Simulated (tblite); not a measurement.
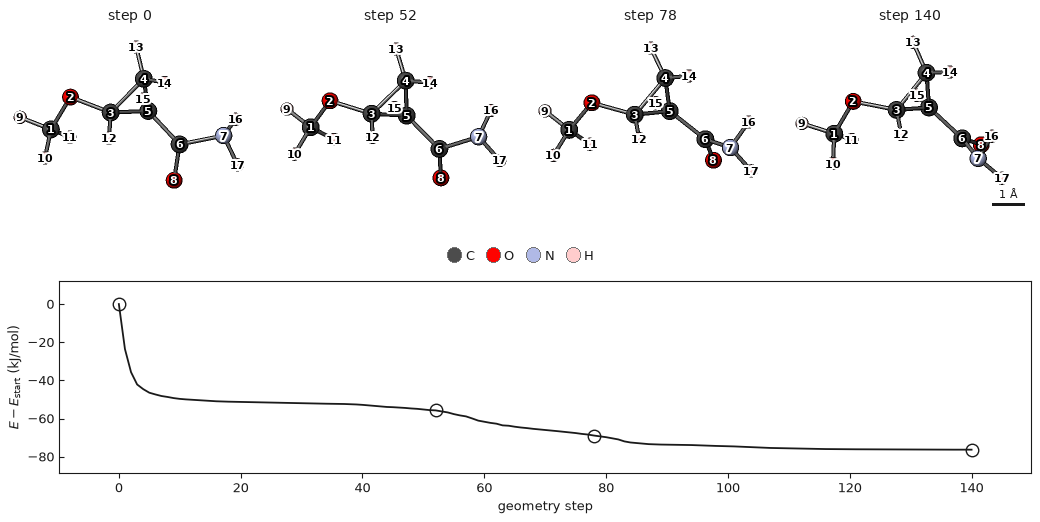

Frames of a relaxation of C5H9NO2 (charge −1, multiplicity 2), marked on the history of the run. Style: ball-and-stick. Shown at a tilt.

Method: GFN2-xTB geometry optimisation, gas phase in tblite. 

Question: What happens along the run?

Answer: Over 140 geometry steps the energy falls by 76.3 kJ/mol. The largest move after the best rigid fit is that of H16, 1.95 Å. By element the largest moves are H 1.95 Å, O 1.87 Å, N 1.13 Å, C 0.62 Å. Some distances before and after: C4–C5 1.514 → 1.582 Å, C6–O8 1.243 → 1.294 Å, O2–C3 1.464 → 1.415 Å, N7–H16 0.999 → 1.025 Å. Among the angles between lasting bonds that change: N7–C6–O8 113.0° → 120.0°, C4–C5–C6 120.3° → 126.8°, C5–C6–N7 121.8° → 115.4°. Among other motions, torsion angles change about C5–C6 by about 85°. From step 0 to 52: O8 moves most (0.65 Å), energy −55.7 kJ/mol. From step 52 to 78: H16 moves most (0.91 Å), energy −13.2 kJ/mol. From step 78 to 140: H16 moves most (0.73 Å), energy −7.41 kJ/mol.

| step | E − E(0), kJ/mol |
| --- | --- |
| 0 | 0.00 |
| 1 | -23.60 |
| 2 | -35.72 |
| 3 | -42.16 |
| 4 | -44.61 |
| 5 | -46.48 |
| 6 | -47.39 |
| 7 | -48.21 |
| 8 | -48.71 |
| 9 | -49.30 |
| 10 | -49.71 |
| 17 | -51.09 |
| 24 | -51.59 |
| 31 | -52.12 |
| 37 | -52.39 |
| 44 | -53.94 |
| 51 | -55.59 |
| 58 | -59.96 |
| 65 | -64.31 |
| 72 | -66.63 |
| 78 | -68.93 |
| 85 | -72.86 |
| 92 | -73.81 |
| 99 | -74.45 |
| 106 | -75.32 |
| 113 | -75.85 |
| 119 | -76.10 |
| 126 | -76.23 |
| 133 | -76.31 |
| 140 | -76.34 |

Run time: the GFN2-xTB geometry optimisation behind this (17 atoms in its input) took 0.68 s of wall time on one thread of Arm Neoverse V2, with a peak memory of 0.18 GiB. The host was shared with other jobs.
